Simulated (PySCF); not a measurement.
```yaml
atoms:
  - { symbol: C, position_ang: [3.0056, 0.8920, -0.7259] }
  - { symbol: C, position_ang: [2.1834, 0.0955, -0.3353] }
  - { symbol: C, position_ang: [1.1881, -0.8639, 0.1363] }
  - { symbol: F, position_ang: [1.6060, -1.4473, 1.3125] }
  - { symbol: C, position_ang: [-0.1801, -0.2130, 0.3631] }
  - { symbol: C, position_ang: [-1.1682, -1.1901, 0.9727] }
  - { symbol: O, position_ang: [-0.5846, 0.2447, -0.8974] }
  - { symbol: C, position_ang: [-1.4621, 1.3291, -0.8822] }
  - { symbol: H, position_ang: [3.7366, 1.5984, -1.0736] }
  - { symbol: H, position_ang: [1.0667, -1.6616, -0.6190] }
  - { symbol: H, position_ang: [-0.0262, 0.6423, 1.0518] }
  - { symbol: H, position_ang: [-0.7895, -1.5744, 1.9290] }
  - { symbol: H, position_ang: [-1.3324, -2.0369, 0.2894] }
  - { symbol: H, position_ang: [-2.1363, -0.7028, 1.1565] }
  - { symbol: H, position_ang: [-2.4307, 1.0873, -0.4030] }
  - { symbol: H, position_ang: [-1.0260, 2.2023, -0.3584] }
  - { symbol: H, position_ang: [-1.6576, 1.6105, -1.9264] }
```

Geometry: PBE0-D3(BJ)/def2-SVP.

All numbers below come from WP04/pcSseg-1, SCF density, in a chloroform solvent model, non-relativistic (PySCF).

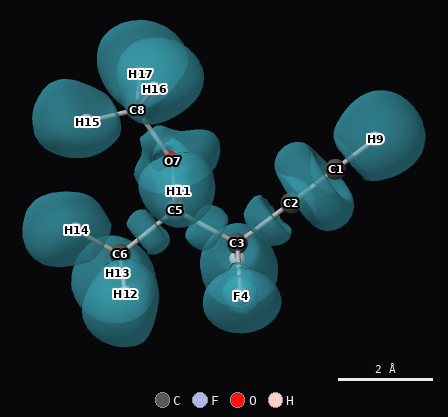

C6H9FO. Isosurface of the electron localisation function at 0.75 (cyan), seen across its widest extent. Core shells and regions of very low density are left out.

Question: Where are the electrons localised?

Answer: At this value the surface marks out four regions between bonded C–C atoms (shared pairs), nine regions around hydrogen nuclei, one region on F in which the atom's valence shell and bonds are merged and one region on O in which the atom's valence shell and bonds are merged.

Values along some short contacts:
C–C (1.21 Å): the ELF peaks at about 0.85 between the atoms; a multiple bond. C–F (1.38 Å): the ELF peaks at about 0.85 between the atoms (a shared but strongly polarised pair).

Run time: the WP04/pcSseg-1 NMR shielding run behind this (17 atoms in its input) took 47 s (wall time) on one thread of Intel Xeon at 2.7 GHz, with a peak memory of 1.1 GiB. The host was shared, so the time is rough.
